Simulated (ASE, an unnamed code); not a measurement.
# A ladder of settings on SiC(10-10)/MgS(100) interface (76 atoms), part 2 of 4

One fixed geometry of SiC(10-10)/MgS(100) interface (76 atoms) is solved on a ladder of settings. A setting counts as converged where the r.m.s. difference of forces stays under 1 % of the r.m.s. force.

unnamed code; Kohn-Sham DFT, PBE, PAW (set soft_2), plane waves.

The cell: 24 Si, 24 C, 14 Mg and 14 S. The host structure and its lattice constant were typed by rule, without a check against the phase diagram.

So far. Step 3 (Cutoff 500 eV): Forces differ from the reference by 0.21 meV/Å r.m.s., 0.021 % of their size, well within a tolerance of 1 %; the energy by -0.97 meV/atom. Step 4 (Support functions low): Forces differ from the reference by 0.61 meV/Å r.m.s., 0.058 % of their size, well within a tolerance of 1 %; the energy by -1.3 meV/atom. It took 19 s and 13 cycles; the reference's time can't be set against it, since the two runs asked for unlike analyses.

## (5) Spin polarised

Spin is switched on, but no starting moments are typed.

This step: Kohn-Sham DFT, PBE, PAW (set soft_2), plane waves (unnamed code).

File input.yaml:

```yaml
crystal:
  lattice:
    - [11.8227, 0.0, 0.0]
    - [-1.10952, 7.88027, 0.0]
    - [0.0, 0.0, 10.74772]
  atoms:
    [... the 76 atom lines of step 2 ...]
kpoints:
  mp_grid: { grid: [1, 2, 1] }
hamiltonian:
  xc: pbe
scf:
  occupations: { method: fermi_dirac, width: 0.05 }
  lower_state_search: "off"
output:
  forces: true
  stress: true
  populations: intrinsic
  dos:
    method: { smearing: { sigma: 0.15 } }
    de: 0.1
    projected:
      site_lists:
        C: [C]
        Mg: [Mg]
        S: [S]
        Si: [Si]
        SiC: [0, 1, 2, 3, 4, 5, 6, 7, 8, 9, 10, 11, 12, 13, 14, 15, 16, 17, 18, 19, 20, 21, 22, 23, 24, 25, 26, 27, 28, 29, 30, 31, 32, 33, 34, 35, 36, 37, 38, 39, 40, 41, 42, 43, 44, 45, 46, 47]
        MgS: [48, 49, 50, 51, 52, 53, 54, 55, 56, 57, 58, 59, 60, 61, 62, 63, 64, 65, 66, 67, 68, 69, 70, 71, 72, 73, 74, 75]
  eigenvalues: true
magnetization:
  spin_polarized: true
```

The run is started by

```console
dft run input.yaml --threads 8 --pin off --max-ram 15872MiB --backend cpu --events-out ev --progress --plain --runs-dir out
```

Numbers of over 12 decimals in the logs are rounded to 6 here.

What it wrote:

```text
[...]
Crystal: 76 atoms, lattice volume = 1001.323 Å³
Basis set: ecut = 420 eV, 19535 PW (Γ), exchange–correlation on 160×108×144 points (8 copies of the dense FFT grid, shifted against one another)
Bands: 284, of which v1, the nominal top of the filled ones, is band 208 counted from 1 (207 counted from 0)
Symmetry: 1 space group operations
[...]
k-points: 2
[...]
SCF iter   1: F=—  HF=-60883.606990 eV  |F-HF|=—  |Δ(HF+E_count)|=         —  Δρ=4.80e-2 (↑4.80e-2 ↓4.80e-2)  dr2=1.25e2  dr2_m=0.00e0  M=0.000 μB ∫|m|=0.000 μB  β_m=0.30  ethr=3.10e-3  ⟨swp⟩=7.0  Hψ=2708  notcnv=0  defer=47
[...]
spin=Collinear: Kerker preconditioning applied to the charge; magnetization (m = ρ↑ − ρ↓) channel mixes plain (no charge-response kernel on spin).
SCF iter   2: F=—  HF=-60863.537085 eV  |F-HF|=—  |Δ(HF+E_count)|=    2.01e1  Δρ=2.96e-2 (↑2.96e-2 ↓2.96e-2)  dr2=4.85e1  dr2_m=0.00e0  M=0.000 μB ∫|m|=0.000 μB  β_m=0.52  ethr=3.10e-3  ⟨swp⟩=2.5  Hψ=949  notcnv=0  defer=126
SCF iter   3: F=—  HF=-60852.260211 eV  |F-HF|=—  |Δ(HF+E_count)|=    1.13e1  Δρ=8.88e-3 (↑8.88e-3 ↓8.88e-3)  dr2=6.80e0  dr2_m=0.00e0  M=0.000 μB ∫|m|=0.000 μB  β_m=0.69  ethr=3.10e-3  ⟨swp⟩=3.5  Hψ=790  notcnv=0  defer=126
[...]
SCF iter  33: F=-60851.338411 eV  HF=-60851.338411 eV  |F-HF|=1.30e-9  |Δ(HF+E_count)|=   4.42e-9  Δρ=3.42e-7 (↑1.75e-7 ↓3.42e-7)  dr2=2.17e-9  dr2_m=4.59e-10  M=0.723 μB ∫|m|=1.136 μB  β_m=1.00  ethr=1.00e-12  ⟨swp⟩=1.0  Hψ=2678  notcnv=0
SCF iter  34: F=-60851.338411 eV  HF=-60851.338411 eV  |F-HF|=7.28e-10  |Δ(HF+E_count)|=   3.25e-9  Δρ=2.34e-7 (↑2.19e-7 ↓2.34e-7)  dr2=1.35e-9  dr2_m=3.53e-10  M=0.723 μB ∫|m|=1.136 μB  ethr=1.00e-12  ⟨swp⟩=1.0  Hψ=2686  notcnv=0
SCF 1 converged in 34 iterations: F = -60851.338411 eV  dr2 = 1.35e-9
[...]
SCF converged after 34 iterations
Magnetization: 0.7231 μB (208.3615 up, 207.6385 down)
Absolute magnetization: 1.1380 μB (∫|ρ↑−ρ↓|, with the PAW one-centre terms)
[...]
Per-site moments (μB) at R_I (Å): [(-0.00165955, 0.771444), (-0.000678609, 0.768517), (5.209811988287321e-6, 0.773002), (0.00367931, 0.776912), (3.70556784146675e-5, 0.768667), [...]
Free energy (F): -60851.338411 eV
[...]
Internal energy: -60851.182838 eV  (E = F + TS)
E sigma→0 (E₀):  -60851.260624 eV
Entropy (-TS):   -0.155573 eV (-2.047 meV/atom)
Fermi energy:    9.041784 eV
[...]
Σ components = -60851.338411   (vs F -60851.338411, Δ=0.00e0)
--- Forces (eV/Å), atoms counted from 1 ---
  atom   1  Si     1.33356451     0.42629327     1.99389584
  atom   2  C     -0.71189295    -0.62318577    -1.56252471
  atom   3  Si     0.92604539    -0.48085955    -2.00091004
  atom   4  C      0.58004644    -1.72396376     0.96534436
[...]
atom  76  S     -0.00178743    -0.39691296     0.98518967
  max |Σ_I F_I| component: 2.31e-5 eV/Å
--- Stress (GPa, compression-positive) ---
        0.977540       0.015732       0.152352
        0.015731       3.881095      -0.176052
        0.152352      -0.176053       5.347428
  P = ⅓ Tr σ = 3.4020 GPa (34.020 kbar)
--- Band table (eV) ---
[...]
--- intrinsic populations: 76 sites ---
  site symbol       q [e]    m [muB]
     0     Si      3.2924    -0.0065
     1      C      5.0309    -0.0007
     2     Si      2.9745    -0.0001
[...]
75      S      6.9044    -0.0242
  spilling = 0.000000 (of n_electrons = 416.000000)
```

Elapsed: 17 s, on 8 threads of AMD EPYC 9R45, shared host; peak memory 4.6 GiB.

The program notes that spin was on with no starting moments.

Keys that differ from the reference: magnetization.spin_polarized = true and scf.lower_state_search = "off".

Forces differ from the reference by 7.3 meV/Å r.m.s., 0.69 % of their size; the energy by -0.052 meV/atom. It took 17 s and 34 cycles; the reference's time can't be set against it, since the two runs asked for unlike analyses.

Read from the output:

```yaml
free_energy: -60851.3384 eV
free_energy_per_atom: -800.6755 eV/atom
scf_cycles: 34
pressure: 3.402 GPa
r_m_s_force_component: 1.045 eV/Å
longest_force: 3.08 eV/Å
fermi_energy: 9.042 eV
levels_partly_filled_by_over_2_per_cent: 13
total_moment: 0.7231 μB
absolute_moment: 1.138 μB
```

Length of the force by element:

```csv
element,coordination,atoms,mean length of the force (eV/Å),spread,least,most
C,all,24,1.62,0.612,0.366,2.89
Mg,all,14,1.35,0.591,0.550,2.64
S,all,14,1.13,0.422,0.394,2.11
Si,all,24,2.23,0.568,0.922,3.08
```

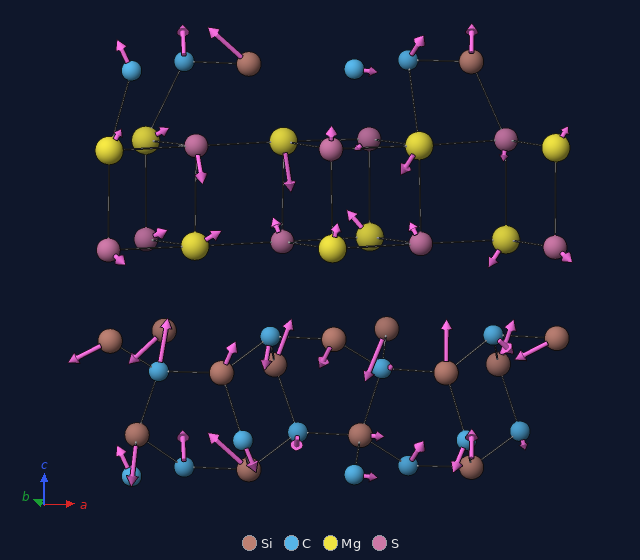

Forces as arrows; the longest in the cell is 3.08 eV/Å. Drawn is a slice 4 Å thick, seen along the normal of the ac plane. Bonds to atoms that aren't drawn are left out.

Intrinsic-atomic-orbital charges by element:

```csv
element,coordination,atoms,mean charge (e),spread,least,most
C,all,24,-1.05,0.0853,-1.24,-0.896
Mg,all,14,1.44,0.0183,1.41,1.47
S,all,14,-1.08,0.093,-1.26,-0.904
Si,all,24,0.839,0.199,0.468,1.03
```

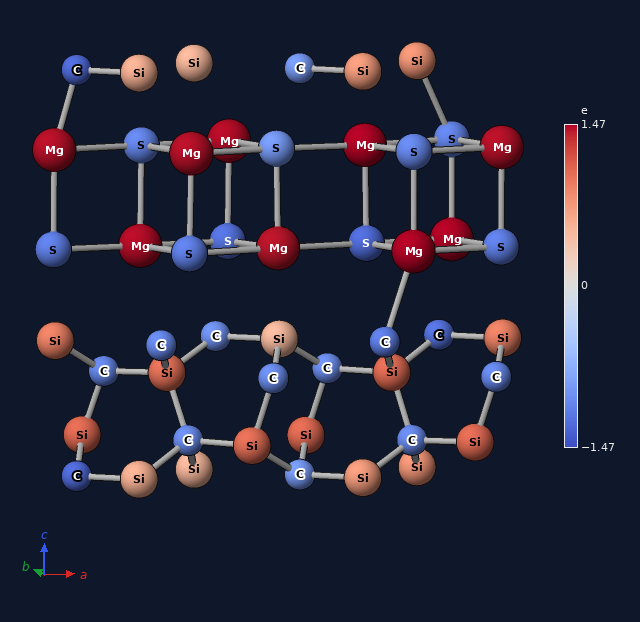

Atoms coloured by intrinsic-atomic-orbital charge. Drawn is a slice 4 Å thick, seen along the normal of the ac plane. Bonds to atoms that aren't drawn are left out.

By region:

```csv
region,atoms,mean length of the force (eV/Å),net charge (e)
SiC,48,1.92,-5.03
MgS,28,1.24,5.03
```

Magnetic moments by element:

```csv
element,coordination,atoms,mean moment (μB),spread,least,most
C,all,24,0.0039,0.0158,-0.0265,0.0684
Mg,all,14,0.0034,0.0055,1.0e-4,0.0206
S,all,14,0.0073,0.0165,-0.0129,0.0616
Si,all,24,0.0033,0.0084,-0.002,0.0388
```

States in the cell by windows of 1 eV, zero at the Fermi level; the larger projections on atomic orbitals stand beside the total:

```csv
from (eV),to (eV),total up,total down,SiC,C p,MgS,S p,Si p
-18,-16,0.0,0.0,0.0,0.0,0.0,0.0,0.0
-16,-15,2.0,2.0,3.2,0.1,0.7,0.0,0.5
-15,-14,6.7,6.7,7.3,0.6,6.0,0.1,2.1
-14,-13,10.2,10.1,9.3,0.7,11.0,0.1,3.0
-13,-12,8.5,8.5,10.5,0.8,6.4,0.1,3.0
-12,-11,6.8,6.7,11.2,0.8,2.3,0.2,3.1
-11,-10,3.8,3.9,7.3,0.3,0.4,0.1,2.3
-10,-9,0.3,0.3,0.5,0.2,0.0,0.0,0.1
-9,-8,6.9,6.8,12.3,5.6,1.3,0.9,2.0
-8,-7,6.9,7.0,12.5,5.7,1.4,1.0,2.3
-7,-6,11.3,11.2,15.7,7.6,6.6,5.4,4.9
-6,-5,15.0,15.0,15.4,8.2,14.3,12.1,4.9
-5,-4,16.5,16.5,19.5,11.4,12.9,11.8,6.0
-4,-3,19.2,19.2,20.3,13.3,17.4,16.7,5.6
-3,-2,18.8,18.9,21.4,15.2,15.4,14.9,5.2
-2,-1,8.7,8.7,12.8,9.7,4.2,3.9,2.6
-1,0,10.4,9.9,14.3,9.1,4.8,3.9,3.6
0,1,7.6,8.0,10.0,4.2,4.3,3.1,4.1
1,2,5.3,5.4,6.6,2.4,2.7,1.3,2.9
2,3,6.1,6.0,5.1,1.1,3.7,0.8,2.5
3,4,11.9,11.9,11.6,2.1,4.1,0.9,6.4
4,5,17.1,17.0,14.6,3.0,4.3,1.0,8.0
```

The stored curve holds about 303 of the 416 electrons; the rest, give or take the few that broadening carries across the Fermi level, lie in deeper levels below its range.

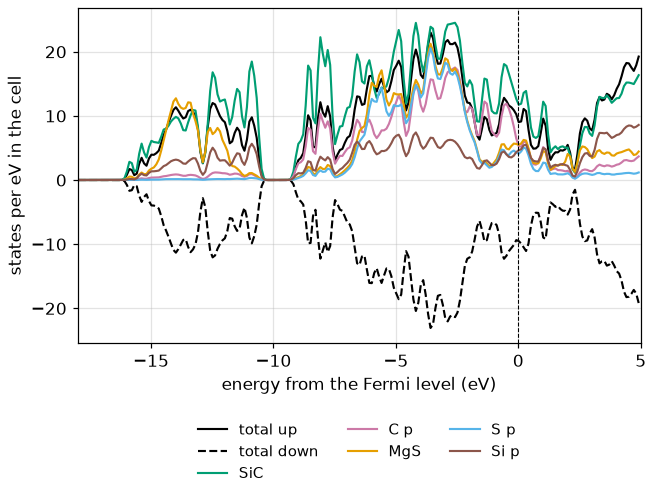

Total and projected density of states, with the broadening of the input. Down spins are drawn downwards.

The levels nearest the highest filled one (over half full), pooled over k-points and spins:

```csv
level less the highest filled one (eV),occupation
-0.102,0.886
-0.0894,0.859
-0.0687,0.802
-0.0296,0.649
-0.0034,0.522
0,0.505
0.0096,0.457
0.0788,0.174
0.0943,0.134
0.144,0.054
0.167,0.035
0.189,0.023
```

## (6) Γ point alone

Γ alone is the cheapest sampling; it is sound only if the cell is large enough.

Edit input.yaml of step 5 so:

```diff
@@ -8,3 +8,3 @@
 kpoints:
-  mp_grid: { grid: [1, 2, 1] }
+  mp_grid: { grid: [1, 1, 1] }
 hamiltonian:
@@ -13,3 +13,2 @@
   occupations: { method: fermi_dirac, width: 0.05 }
-  lower_state_search: "off"
 output:
@@ -17,3 +16,3 @@
   stress: true
-  populations: intrinsic
+  populations: true
   dos:
@@ -30,3 +29 @@
   eigenvalues: true
-magnetization:
-  spin_polarized: true
```

What it wrote:

```text
[...]
Crystal: 76 atoms, lattice volume = 1001.323 Å³
Basis set: ecut = 420 eV, 19535 PW (Γ), exchange–correlation on 160×108×144 points (8 copies of the dense FFT grid, shifted against one another)
Bands: 284, of which v1, the nominal top of the filled ones, is band 208 counted from 1 (207 counted from 0)
Symmetry: 1 space group operations
[...]
k-points: 1
[...]
SCF iter   1: F=—  HF=-60850.774221 eV  |F-HF|=—  |Δ(HF+E_count)|=         —  Δρ=7.16e-3  dr2=1.98e0  ethr=1.77e-3  ⟨swp⟩=7.0  Hψ=1333  notcnv=0  defer=34
[...]
SCF iter  12: F=-60850.579114 eV  HF=-60850.579114 eV  |F-HF|=2.49e-8  |Δ(HF+E_count)|=   1.23e-8  Δρ=7.47e-7  dr2=2.91e-8  ethr=2.40e-11  ⟨swp⟩=11.0  Hψ=1365  notcnv=0
SCF 1 converged in 12 iterations: F = -60850.579114 eV  dr2 = 2.91e-8
[...]
SCF converged after 12 iterations
Free energy (F): -60850.579114 eV
[...]
Internal energy: -60850.365518 eV  (E = F + TS)
E sigma→0 (E₀):  -60850.472316 eV
Entropy (-TS):   -0.213597 eV (-2.810 meV/atom)
Fermi energy:    8.954701 eV
[...]
--- Forces (eV/Å), atoms counted from 1 ---
  atom   1  Si     1.48317760     0.47090973     2.12705667
  atom   2  C     -0.80309281    -0.54046382    -1.46413835
  atom   3  Si     0.95640120    -0.57785064    -2.03597752
  atom   4  C      0.63780627    -1.72850875     0.97825940
  atom   5  Si     0.14663149     0.18764974     2.66053001
  atom   6  C      1.73821718    -0.25066425    -1.17890438
  atom   7  Si    -1.76677923     0.87350982    -1.43476564
  atom   8  C      0.64146559     0.01054703     1.81618049
  atom   9  Si    -0.99135931     0.93914047     2.04714786
  atom  10  C      0.70250039     0.21039239    -1.47978569
  atom  11  Si    -0.77476470    -0.62741070    -0.02042077
  atom  12  C      0.94028401     0.45717286     1.05714884
  atom  13  Si     0.65860502    -0.65093497     1.36652222
  atom  14  C      0.04803552    -0.37841510    -1.49893044
[...]
atom  75  Mg    -0.77159155     0.65561488    -1.28826218
  atom  76  S     -0.03581374    -0.31932544     1.12816570
  max |Σ_I F_I| component: 1.31e-4 eV/Å
--- Stress (GPa, compression-positive) ---
        1.203362      -0.527456      -0.032090
       -0.527458       3.134939       0.025628
       -0.032091       0.025627       5.600112
  P = ⅓ Tr σ = 3.3128 GPa (33.128 kbar)
--- Band table (eV) ---
[...]
--- Löwdin populations: 76 sites ---
  site symbol       q [e]
     0     Si      3.2595
     1      C      4.9636
     2     Si      2.9537
[...]
75      S      6.8094
  spilling = 0.011511 (of n_electrons = 416.000000)
```

The job ended after 2.4 s (8 threads; peak memory 1.2 GiB; 16 s of CPU time).

Forces differ from the reference by 85 meV/Å r.m.s., 8.1 % of their size, far over a tolerance of 1 %; the energy by +9.9 meV/atom and the pressure by -0.097 GPa. The setting is coarser than the default on purpose.

## (7) Norm-conserving potentials (1143 eV)

Another set of potentials is tried, to see how much of the result hangs on them. Both sets freeze the same number of core electrons. Besides, the cutoff goes from 420 to 1143 eV.

This step: Kohn-Sham DFT, PBE, norm-conserving pseudopotentials, plane waves (unnamed code).

Edit input.yaml of step 6 so:

```diff
@@ -8,5 +8,6 @@
 kpoints:
-  mp_grid: { grid: [1, 1, 1] }
+  mp_grid: { grid: [1, 2, 1] }
 hamiltonian:
   xc: pbe
+  pseudopotentials: { kind: nc }
 scf:
```

What it wrote:

```text
[...]
Crystal: 76 atoms, lattice volume = 1001.323 Å³
Basis set: ecut = 1142.878222 eV, 87803 PW (Γ), exchange–correlation on 270×180×240 points (8 copies of the dense FFT grid, shifted against one another)
Bands: 284, of which v1, the nominal top of the filled ones, is band 208 counted from 1 (207 counted from 0)
Symmetry: 1 space group operations
[...]
k-points: 2
[...]
SCF iter   1: F=—  HF=-33561.326163 eV  |F-HF|=—  |Δ(HF+E_count)|=         —  Δρ=9.95e-2  dr2=1.28e2  ethr=3.10e-3  ⟨swp⟩=8.0  Hψ=2906  notcnv=0  defer=73
[...]
SCF iter  16: F=—  HF=-33526.262958 eV  |F-HF|=—  |Δ(HF+E_count)|=   2.38e-8  Δρ=2.06e-6  dr2=1.24e-7  ethr=1.05e-10  ⟨swp⟩=2.0  Hψ=685  notcnv=0  defer=124
SCF iter  17: F=-33526.262958 eV  HF=-33526.262958 eV  |F-HF|=3.80e-8  |Δ(HF+E_count)|=   7.64e-9  Δρ=1.09e-6  dr2=4.47e-8  ethr=2.40e-11  ⟨swp⟩=16.5  Hψ=3654  notcnv=0
SCF 1 converged in 17 iterations: F = -33526.262958 eV  dr2 = 4.47e-8
SCF converged after 17 iterations
Free energy (F): -33526.262958 eV
[...]
Internal energy: -33526.090411 eV  (E = F + TS)
E sigma→0 (E₀):  -33526.176685 eV
Entropy (-TS):   -0.172547 eV (-2.270 meV/atom)
Fermi energy:    9.033461 eV
[...]
Σ components = -33526.262958   (vs F -33526.262958, Δ=0.00e0)
--- Forces (eV/Å), atoms counted from 1 ---
  atom   1  Si     1.33837313     0.42704332     1.97612616
  atom   2  C     -0.71221519    -0.63015565    -1.55315813
  atom   3  Si     0.92120074    -0.48029745    -1.99723848
  atom   4  C      0.57379748    -1.71537634     0.96430760
[...]
atom  76  S      0.00467605    -0.40137016     0.96681186
  max |Σ_I F_I| component: 2.47e-4 eV/Å
--- Stress (GPa, compression-positive) ---
        1.108300      -0.008732       0.151841
       -0.008732       4.018085      -0.178416
        0.151841      -0.178416       5.380048
  P = ⅓ Tr σ = 3.5021 GPa (35.021 kbar)
--- Band table (eV) ---
[...]
--- Löwdin populations: 76 sites ---
  site symbol       q [e]
     0     Si      3.2262
     1      C      5.0010
     2     Si      2.9212
[...]
75      S      6.7903
  spilling = 0.011564 (of n_electrons = 416.000000)
```

Elapsed: 18 s, on 8 threads; peak memory 10 GiB; 2.2 min of CPU time.

Forces differ from the reference by 7.8 meV/Å r.m.s., 0.75 % of their size; the pressure by +0.092 GPa. It took 18 s and 17 cycles; the reference's time can't be set against it, since the two runs asked for unlike analyses.

## (8) Accuracy high

The program's preset is set to high. The cutoff stays at 420 eV, so this doesn't test the plane-wave basis.

This step: Kohn-Sham DFT, PBE, PAW (set soft_2), plane waves (unnamed code).

Edit input.yaml of step 7 so:

```diff
@@ -11,3 +11,2 @@
   xc: pbe
-  pseudopotentials: { kind: nc }
 scf:
@@ -19,3 +18,3 @@
   dos:
-    method: { smearing: { sigma: 0.15 } }
+    method: { smearing: { sigma: 0.1 } }
     de: 0.1
@@ -30 +29,2 @@
   eigenvalues: true
+accuracy: high
```

What it wrote:

```text
[...]
Crystal: 76 atoms, lattice volume = 1001.323 Å³
Basis set: ecut = 420 eV, 19535 PW (Γ), exchange–correlation on 180×128×162 points (8 copies of the dense FFT grid, shifted against one another)
Bands: 284, of which v1, the nominal top of the filled ones, is band 208 counted from 1 (207 counted from 0)
Symmetry: 1 space group operations
[...]
k-points: 2
[...]
SCF iter   1: F=—  HF=-60851.482156 eV  |F-HF|=—  |Δ(HF+E_count)|=         —  Δρ=6.35e-3  dr2=1.36e0  ethr=1.77e-3  ⟨swp⟩=6.5  Hψ=2554  notcnv=0  defer=82
[...]
SCF iter  13: F=—  HF=-60851.334449 eV  |F-HF|=—  |Δ(HF+E_count)|=  8.59e-10  Δρ=1.50e-7  dr2=1.32e-9  ethr=1.41e-12  ⟨swp⟩=2.0  Hψ=833  notcnv=0
SCF iter  14: F=-60851.334449 eV  HF=-60851.334449 eV  |F-HF|=1.46e-10  |Δ(HF+E_count)|=  1.75e-10  Δρ=6.24e-8  dr2=1.80e-10  ethr=1.00e-12  ⟨swp⟩=3.0  Hψ=1412  notcnv=0
SCF 1 converged in 14 iterations: F = -60851.334449 eV  dr2 = 1.80e-10
[...]
SCF converged after 14 iterations
Free energy (F): -60851.334449 eV
[...]
Internal energy: -60851.162573 eV  (E = F + TS)
E sigma→0 (E₀):  -60851.248511 eV
Entropy (-TS):   -0.171876 eV (-2.262 meV/atom)
Fermi energy:    9.040650 eV
[...]
Σ components = -60851.334449   (vs F -60851.334449, Δ=0.00e0)
--- Forces (eV/Å), atoms counted from 1 ---
  atom   1  Si     1.33084217     0.42982135     1.99436079
  atom   2  C     -0.71246494    -0.62598950    -1.56265044
  atom   3  Si     0.92725706    -0.48162913    -2.00122202
  atom   4  C      0.57939073    -1.72321107     0.97004485
[...]
atom  76  S      0.00320709    -0.40216009     0.97247825
  max |Σ_I F_I| component: 1.85e-6 eV/Å
--- Stress (GPa, compression-positive) ---
        0.975067       0.002577       0.145037
        0.002576       3.892584      -0.176510
        0.145037      -0.176511       5.362216
  P = ⅓ Tr σ = 3.4100 GPa (34.100 kbar)
--- Band table (eV) ---
[...]
--- Löwdin populations: 76 sites ---
  site symbol       q [e]
     0     Si      3.2529
     1      C      4.9642
     2     Si      2.9499
[...]
75      S      6.8030
  spilling = 0.011463 (of n_electrons = 416.000000)
```

The job ended after 5.3 s (8 threads; peak memory 3.1 GiB).

Forces differ from the reference by 0.011 meV/Å r.m.s., 0.0011 % of their size, well within a tolerance of 1 %.

(Part 2 of 4 ends here.)

[Logs are printed without paths, hosts, clocks, repeated set-up lines and the standing remarks that a program may print on its own settings, such as how far it seeks lower states.]

[Hosts, paths, dates, database ids (printed as entryN), source tags and the programs' standing remarks are cut or masked in the printed files.]
